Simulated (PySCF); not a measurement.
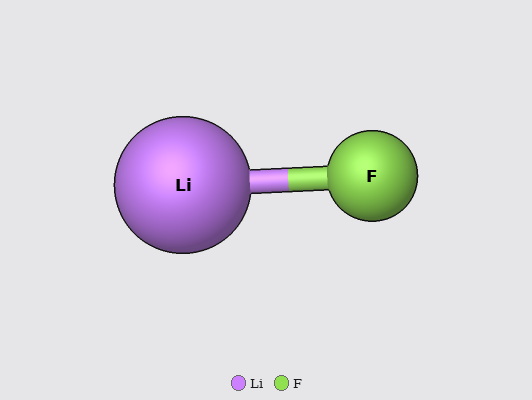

The geometry was computed by an optimisation with GFN2-xTB. No frequency run is at hand to confirm it as a minimum. Level of theory: PBE0/def2-SVPD, gas phase (PySCF 2.14.0). Excitations: vertical, linear response.

What does the calculation give?

The species is LiF (`[Li][F]`).
- dipole moment: 6.09 D
- HOMO energy (Kohn–Sham orbital): −8.13 eV
- LUMO energy (Kohn–Sham orbital): −0.98 eV
- HOMO–LUMO gap: 7.14 eV
- mean static polarisability: 9.0 bohr³
- lowest vertical singlet excitation: 5.90 eV
- its oscillator strength: 0.022

The geometry is semi-empirical. Around Li such bond lengths and angles can be off by a tenth of an ångström or more and by several degrees, and values that hang on the shape move with them.

Timing: the TDDFT PBE0/def2-SVPD run behind this (2 atoms in its input) took 0.8 s on one thread (processor not recorded).
